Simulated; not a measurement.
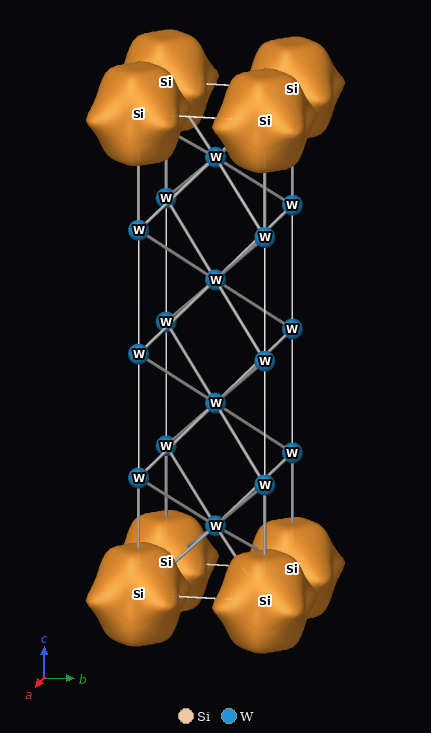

*SiW7. Isosurface of the electron localisation function at 0.55 (orange), seen slightly off an axis. Only the valence region is drawn (cores and ρ < 0.01 e/Å³ removed). Sticks mark near contacts.*

Space group P4/mmm; a generated structure, not necessarily the stable one.

These are results of DFT PBE, scalar-relativistic, plane waves, PAW, not measurements.

Core electrons are frozen (PAW), and the valence fields are smoothed inside the atomic spheres.

```yaml
crystal:
  lattice:
    - [3.19527, 0.00000, 0.00000]
    - [0.00000, 3.19527, 0.00000]
    - [0.00000, 0.00000, 12.28344]
  atoms:
    - { symbol: Si, position: [0.00000, 0.00000, 0.00000] }
    - { symbol: W, position: [0.00000, 0.00000, 0.24226] }
    - { symbol: W, position: [0.50000, 0.50000, 0.37171] }
    - { symbol: W, position: [0.50000, 0.50000, 0.88352] }
    - { symbol: W, position: [0.50000, 0.50000, 0.11648] }
    - { symbol: W, position: [0.00000, 0.00000, 0.75774] }
    - { symbol: W, position: [0.50000, 0.50000, 0.62829] }
    - { symbol: W, position: [0.00000, 0.00000, 0.50000] }
```

Where are the electrons localised?

Answer. The ELF exceeds this value in one region wrapped around Si (its valence shell), counted in one cell of 8 atoms. Regions shared between cells count once.

Values along some short contacts:
Si–W (2.67 Å): the ELF peaks at about 0.70 in the valence shell of Si, 0.9 Å from its nucleus, and is about 0.40 at the midpoint. W–W (2.74 Å): the ELF is about 0.40 at the midpoint.

What Bader charges does the calculation give?

Answer. Electrons move from W towards Si. Bader charges: Si −0.22 and W +0.03 e.

Cost: the PBE single point behind this (8 atoms in its input) took 1.8 min of wall time on one thread of Intel Xeon 6975P-C (Granite Rapids), with a peak memory of 0.94 GiB. Launch command: `dft run input.yaml --threads 1 --pin off --max-ram 2560MiB --backend cpu --events-out ev --progress --plain --runs-dir out`. The host was shared with other jobs. The program was a development build.
